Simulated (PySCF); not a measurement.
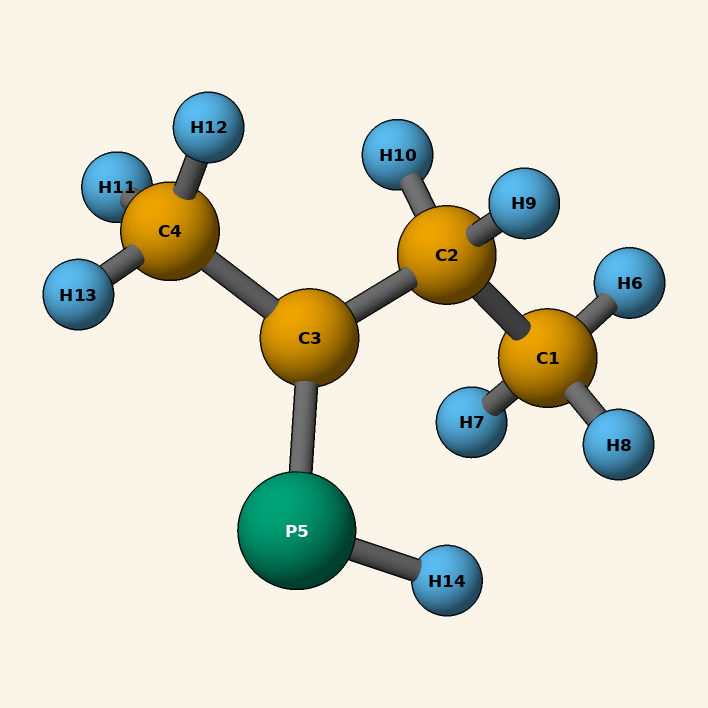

Geometry: a distorted geometry made from a computed GFN2-xTB structure, not a minimum. Method: GIAO PBE0/pcSseg-1 NMR shielding, non-relativistic, gas phase (PySCF 2.14.0). Principal shieldings σ11 ≤ σ22 ≤ σ33, span Ω = σ33 − σ11, skew κ = 3(σiso − σ22)/Ω.

Give the shielding tensors of the P atoms.

| atom | σ11 | σ22 | σ33 | σiso | Ω | κ |
| --- | --- | --- | --- | --- | --- | --- |
| P5 | −243.8 | 188.9 | 524.3 | 156.4 | 768.1 | −0.13 |

Shieldings and span in ppm.

Timing: the PBE0/pcSseg-1 NMR shielding run behind this (14 atoms in its input) took 8.7 s (wall time) on one thread of Arm Neoverse V2, with a peak memory of 0.66 GiB. The host was shared with other jobs.
